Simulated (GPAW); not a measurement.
# Eigenchannels: Pt chain with two Ag atoms in line

The transmission of a Pt chain with two Ag atoms in line is taken apart here into eigenchannels, independent ways through the junction (PBE in GPAW, DZP basis). They are numbered by size at each energy, so that one number can stand for different waves at different energies. The atoms stand where they were built, without relaxation. Spin–orbit coupling is left out. Both spins are treated alike.

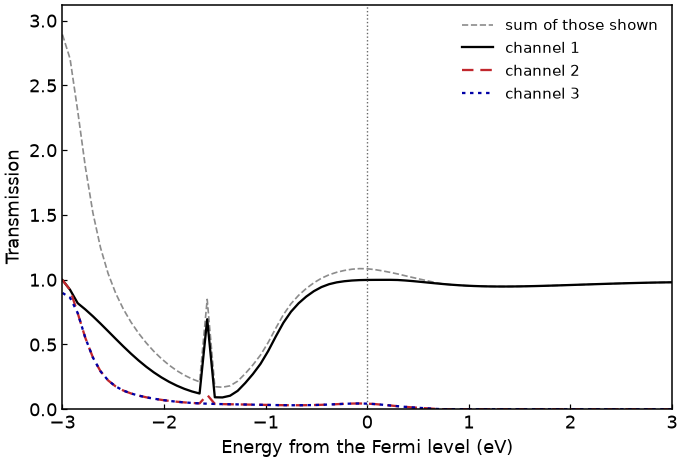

At the Fermi level channel 1, channel 2 and channel 3 pass 1.00, 0.04 and 0.04 of an electron wave for each spin; at low temperature one of them carries about 90 % of the current. The leads are straight, evenly spaced chains, which a free chain of such atoms needn't be.

Values given without a source come from calculations.

Measured cost: 3.8 min on 1 thread of Arm Neoverse V1, shared host (GPAW, transmission, PBE, LCAO, AgPt7, 16 atoms, k-mesh 1×1×2, basis dzp, transverse mesh 1×1).
